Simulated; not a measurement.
# RbP3: geometry relaxation

System: RbP3 (P6/mmm, 4 atoms in the cell).
Method: DFT, PBE, paw_fr, spin-orbit coupling.

The structure was made by swapping elements on the sites of another compound; it need not be a known phase. The run did not end well. Figures and captions count atoms from 1; the log counts them from 0 in places.

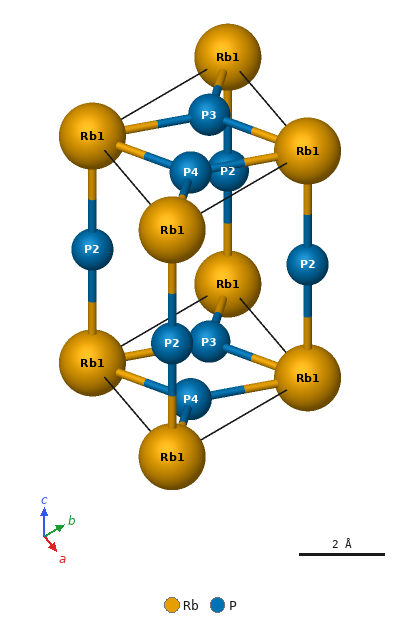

*The input geometry (ball-and-stick view of the cell of the calculation, seen at an oblique angle; atoms are numbered from 1 in the order of the input).*

What the run reported:

```csv
quantity,value
outcome,stopped at the time limit
space group (tolerance 0.01 Å),P6/mmm (191)
hardware,"1 thread of Arm Neoverse V1, 24 GiB of memory available, shared host"
wall time,3.1 min
peak memory,0.89 GiB
```

What went wrong:

Settings chosen away from the usual ones: hamiltonian.pseudopotentials set to {"kind": "paw_fr"}; magnetization set to {"noncollinear": true, "spin_orbit": true}. The run was cut off by its time limit, so the output is incomplete.

Input:
```yaml
crystal:
  lattice:
    - [5.1431388052, 0.0, 0.0]
    - [-2.5715694026, 4.4540888605, 0.0]
    - [0.0, 0.0, 6.0520557776]
  atoms:
    - { symbol: Rb, position: [0.0, 0.0, 0.0] }
    - { symbol: P, position: [0.0, 0.0, 0.5] }
    - { symbol: P, position: [0.3333333333, 0.6666666667, 0.0] }
    - { symbol: P, position: [0.6666666667, 0.3333333333, 0.0] }
basis:
  ecutwfc: 420
kpoints:
  mp_grid: { grid: [12, 12, 8] }
hamiltonian:
  xc: pbe
  pseudopotentials: { kind: paw_fr }
scf:
  occupations: { method: gaussian, width: 0.1 }
output:
  forces: true
  eigenvalues: true
  stress: true
relax:
  adjacent_minimum: "off"
  f_tol: 0.01
  max_steps: 80
  cell: { stress_tol: 0.05 }
magnetization:
  noncollinear: true
  spin_orbit: true
```

Command:
```bash
dft run input.yaml --threads 1 --pin off --max-ram 2560MiB --backend cpu --events-out ev --progress --plain --runs-dir out
```

Output:
```
Engine: dft, aarch64-unknown-linux-gnu
Pseudopotentials: kind: paw_fr
Pseudopotential: Rb, paw_fr, valence charge 9, recommended cutoff 420 eV (normal), Rb.paw#standard-fr
Pseudopotential: P, paw_fr, valence charge 5, recommended cutoff 420 eV (normal), P.paw#standard-fr
Functional definition: PBE
  parameter kappa = 0.804
  parameter beta = 0.06672455060314922
  exchange = pbe_x(kappa = kappa, mu = beta*pi^2/3)
  correlation = pbe_c(beta = beta)
non-collinear run that drives no moment, with spin-orbit: no starting moment large enough to seed its density (crystal.atoms[].spin), no starting occupations that ask for one, no magnetisation constraint and no magnetic field, so the semilocal B_xc is pinned to zero
Crystal: 4 atoms, lattice volume = 138.640 Å³
Basis set: ecut = 420 eV, 2691 PW (Γ), exchange–correlation on 72×72×90 points (8 copies of the dense FFT grid, shifted against one another)
Bands: 32, of which v1, the nominal top of the filled ones, is band 24 counted from 1 (23 counted from 0)
Symmetry: 24 space group operations + 24 with time reversal
Magnetic group: BNS 191.234 (UNI 1464), of the structure as read, at distance tolerance 5.2e-5 Å
k-points: 95 of 1152
Projection manifold: j_resolved (fully-relativistic pseudo-atomic orbitals)
Non-local potential: Rb, projectors of the file, l = 0: 3, l = 1: 4, l = 2: 4
Non-local potential: P, projectors of the file, l = 0: 2, l = 1: 4, l = 2: 4
PAW form: soft (Blöchl's): semilocal exchange-correlation on the pseudo side does not see the compensation charge
PAW one-centre angular grid: Rb, 110 points (default); XC on 64 Gauss nodes
PAW one-centre angular grid: P, 110 points (default); XC on 64 Gauss nodes
Initial density: superposition of atomic densities (chi_scale 0.1, normalization cell, long waves kept (reshape's long-wave potential 0.01 eV rms))
Initial wavefunctions: pseudopotential atomic-orbital guess
Functional: x = pbe(κ = 0.804, μ = 0.2195149727645171), c = pbe(β = 0.06672455060314922)
SCF iter   1: F=—  HF=-5528.217092 eV  |F-HF|=—  |Δ(HF+E_count)|=         —  Δρ=3.05e-2  dr2=4.04e0  dr2_m=0.00e0 (ungated)  ethr=3.10e-3  |M|=0.00e0 ∫|m|=0.00e0 μB  |m|>n=0.0e0 m-floor=0.0e0 τ_xc=0.0e0  β_m=0.30  ⟨swp⟩=11.8  Hψ=9585  notcnv=0
preconditioner: auto → Kerker (q_TF=auto, 2.037 Å⁻¹)  [metal: Δε(μ)=0.020 eV  Ē_g=7.155 eV  σ=0.100 eV  W_gap=0.11  n_scr=20 (ndim 8)  ℏωp=14.8 eV  f_vac=0.018  D(μ)=6.93/eV (n_scr^D=70)]
spin=Noncollinear: Kerker preconditioning applied to the charge; magnetization (m_x, m_y, m_z) channels mix plain (no charge-response kernel on spin).
SCF iter   2: F=—  HF=-5527.848031 eV  |F-HF|=—  |Δ(HF+E_count)|=   3.69e-1  Δρ=1.89e-2  dr2=1.22e0  dr2_m=0.00e0 (ungated)  ethr=3.10e-3  |M|=0.00e0 ∫|m|=0.00e0 μB  |m|>n=0.0e0 m-floor=0.0e0 τ_xc=0.0e0  β_m=0.35  ⟨swp⟩=1.7  Hψ=2063  notcnv=0  defer=10
SCF iter   3: F=—  HF=-5527.671412 eV  |F-HF|=—  |Δ(HF+E_count)|=   1.77e-1  Δρ=1.22e-2  dr2=7.70e-1  dr2_m=0.00e0 (ungated)  ethr=3.10e-3  |M|=0.00e0 ∫|m|=0.00e0 μB  |m|>n=0.0e0 m-floor=0.0e0 τ_xc=0.0e0  β_m=0.44  ⟨swp⟩=1.7  Hψ=1566  notcnv=0  defer=10
SCF iter   4: F=—  HF=-5527.510021 eV  |F-HF|=—  |Δ(HF+E_count)|=   1.61e-1  Δρ=5.40e-3  dr2=4.95e-2  dr2_m=0.00e0 (ungated)  ethr=3.10e-3  |M|=0.00e0 ∫|m|=0.00e0 μB  |m|>n=0.0e0 m-floor=0.0e0 τ_xc=0.0e0  β_m=0.72  ⟨swp⟩=3.8  Hψ=3269  notcnv=0  defer=56
SCF iter   5: F=—  HF=-5527.503754 eV  |F-HF|=—  |Δ(HF+E_count)|=   6.27e-3  Δρ=1.92e-3  dr2=2.34e-2  dr2_m=0.00e0 (ungated)  ethr=2.06e-4  |M|=0.00e0 ∫|m|=0.00e0 μB  |m|>n=0.0e0 m-floor=0.0e0 τ_xc=0.0e0  β_m=0.71  ⟨swp⟩=2.2  Hψ=2577  notcnv=0  defer=56
SCF iter   6: F=—  HF=-5527.502578 eV  |F-HF|=—  |Δ(HF+E_count)|=   1.18e-3  Δρ=6.93e-4  dr2=2.92e-3  dr2_m=0.00e0 (ungated)  ethr=9.75e-5  |M|=0.00e0 ∫|m|=0.00e0 μB  |m|>n=0.0e0 m-floor=0.0e0 τ_xc=0.0e0  β_m=0.86  ⟨swp⟩=1.1  Hψ=1523  notcnv=0  defer=56
SCF iter   7: F=—  HF=-5527.503943 eV  |F-HF|=—  |Δ(HF+E_count)|=   1.37e-3  Δρ=2.98e-4  dr2=2.61e-4  dr2_m=0.00e0 (ungated)  ethr=1.22e-5  |M|=0.00e0 ∫|m|=0.00e0 μB  |m|>n=0.0e0 m-floor=0.0e0 τ_xc=0.0e0  β_m=0.93  ⟨swp⟩=2.8  Hψ=2650  notcnv=0  defer=56
SCF iter   8: F=—  HF=-5527.504179 eV  |F-HF|=—  |Δ(HF+E_count)|=   2.36e-4  Δρ=8.08e-5  dr2=2.04e-5  dr2_m=0.00e0 (ungated)  ethr=1.09e-6  |M|=0.00e0 ∫|m|=0.00e0 μB  |m|>n=0.0e0 m-floor=0.0e0 τ_xc=0.0e0  β_m=0.96  ⟨swp⟩=2.7  Hψ=2832  notcnv=0  defer=56
SCF iter   9: F=—  HF=-5527.504191 eV  |F-HF|=—  |Δ(HF+E_count)|=   1.18e-5  Δρ=2.59e-5  dr2=1.39e-6  dr2_m=0.00e0 (ungated)  ethr=8.52e-8  |M|=0.00e0 ∫|m|=0.00e0 μB  |m|>n=0.0e0 m-floor=0.0e0 τ_xc=0.0e0  β_m=0.98  ⟨swp⟩=2.6  Hψ=3000  notcnv=0  defer=56
SCF iter  10: F=-5527.504192 eV  HF=-5527.504192 eV  |F-HF|=7.41e-8  |Δ(HF+E_count)|=   1.28e-6  Δρ=4.01e-6  dr2=2.32e-8  dr2_m=0.00e0 (ungated)  ethr=4.17e-10  |M|=0.00e0 ∫|m|=0.00e0 μB  |m|>n=0.0e0 m-floor=0.0e0 τ_xc=0.0e0  ⟨swp⟩=7.4  Hψ=8793  notcnv=0
SCF 1 converged in 10 iterations: F = -5527.504192 eV  dr2 = 2.32e-8
  greatest PAW one-centre occupation: 0.975 electrons in one spin orbital (limit 2), on the Rb atom at site 0 (counted from 0), in its partial waves of l = 0
relax step   1: F+E_penalty+E_count = -5527.50419201 eV  Δ(F+E_penalty+E_count) = +0.000e0 eV  max|allowed force component| = 5.921e-16 eV/Å  Δτ_max = 0.0000 Å  P = -0.015 GPa  Ω = 138.640 Å³  (10 SCF iters, dr2 threshold 1.00e-7 eV, accepted)
Projection manifold: j_resolved (fully-relativistic pseudo-atomic orbitals)
Initial density: handed on by an earlier stage of this run
Initial wavefunctions: pseudopotential atomic-orbital guess (no wavefunctions were taken with the density)
iter 1 solved again at ethr=1.01e-6 eV; its pass at ethr=3.10e-3 eV (dr2=2.42e-4 eV) is discarded
SCF iter   1: F=—  HF=-5527.504225 eV  |F-HF|=—  |Δ(HF+E_count)|=         —  Δρ=4.64e-6  dr2=2.66e-8  dr2_m=0.00e0 (ungated)  ethr=1.01e-6  |M|=0.00e0 ∫|m|=0.00e0 μB  |m|>n=0.0e0 m-floor=0.0e0 τ_xc=0.0e0  β_m=0.30  ⟨swp⟩=3.8  Hψ=14102  notcnv=0
eigensolver tolerance schedule: the retry pair's looser diagonalisation over-reported the residual by 9098.68 of it (diagonalisation noise at an unbounded share of the residual, at the tolerance the schedule requests for it); recorded, not acted on — ethr = c·dr2/N_el stays at c = 1.0e-1
preconditioner: auto → Kerker (q_TF=auto, 2.037 Å⁻¹)  [metal: Δε(μ)=0.001 eV  Ē_g=6.676 eV  σ=0.100 eV  W_gap=0.01  n_scr=20 (ndim 8)  ℏωp=14.8 eV  f_vac=0.049  D(μ)=8.65/eV (n_scr^D=84)]
spin=Noncollinear: Kerker preconditioning applied to the charge; magnetization (m_x, m_y, m_z) channels mix plain (no charge-response kernel on spin).
SCF iter   2: F=—  HF=-5527.504192 eV  |F-HF|=—  |Δ(HF+E_count)|=   3.29e-5  Δρ=3.07e-6  dr2=1.65e-8  dr2_m=0.00e0 (ungated)  ethr=1.11e-10  |M|=0.00e0 ∫|m|=0.00e0 μB  |m|>n=0.0e0 m-floor=0.0e0 τ_xc=0.0e0  β_m=0.54  ⟨swp⟩=4.2  Hψ=4679  notcnv=0
SCF iter   3: F=—  HF=-5527.504192 eV  |F-HF|=—  |Δ(HF+E_count)|=   3.23e-8  Δρ=2.11e-6  dr2=1.03e-8  dr2_m=0.00e0 (ungated)  ethr=6.87e-11  |M|=0.00e0 ∫|m|=0.00e0 μB  |m|>n=0.0e0 m-floor=0.0e0 τ_xc=0.0e0  β_m=0.77  ⟨swp⟩=2.1  Hψ=1990  notcnv=0
SCF iter   4: F=—  HF=-5527.504192 eV  |F-HF|=—  |Δ(HF+E_count)|=   2.66e-8  Δρ=1.14e-6  dr2=2.53e-9  dr2_m=0.00e0 (ungated)  ethr=4.31e-11  |M|=0.00e0 ∫|m|=0.00e0 μB  |m|>n=0.0e0 m-floor=0.0e0 τ_xc=0.0e0  β_m=0.74  ⟨swp⟩=2.8  Hψ=2767  notcnv=0
SCF iter   5: F=—  HF=-5527.504192 eV  |F-HF|=—  |Δ(HF+E_count)|=   3.13e-9  Δρ=4.68e-7  dr2=2.89e-10  dr2_m=0.00e0 (ungated)  ethr=1.06e-11  |M|=0.00e0 ∫|m|=0.00e0 μB  |m|>n=0.0e0 m-floor=0.0e0 τ_xc=0.0e0  β_m=0.87  ⟨swp⟩=2.2  Hψ=2036  notcnv=0
```

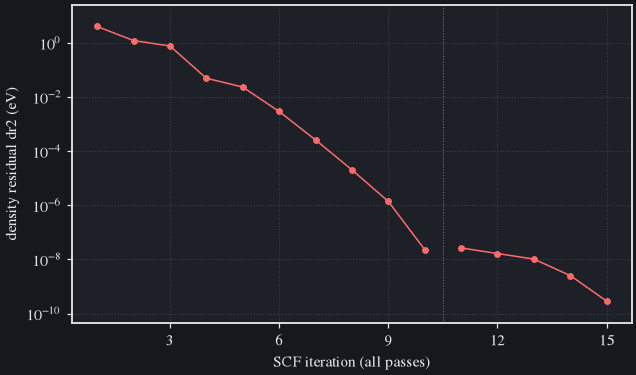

*Convergence of the self-consistent field: density residual dr2 against the SCF iteration. Dotted lines part the SCF passes that the log prints in full.*
